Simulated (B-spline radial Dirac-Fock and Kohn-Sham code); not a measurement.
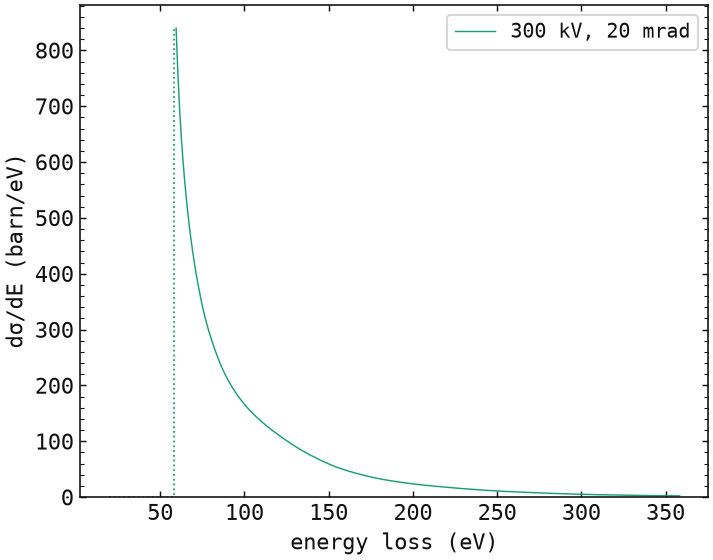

Energy-differential cross section of an inner-shell edge in electron energy loss, for the beam voltage and collection angle in the key. It refers to neutral berkelium, P1 (6s) edge at 58.4 eV (a computed orbital energy). Level of theory: the first Born approximation on oscillator strengths in a Dirac–Hartree–Slater potential with a Latter tail, continuum alone (no white lines or fine structure); calculated with a B-spline radial code.

**What shape has the edge at 300 kV, 20 mrad?**

A saw-tooth edge that is largest at threshold.

**What partial cross section goes with a 100 eV window at 300 kV, 20 mrad?**

20500 barn.
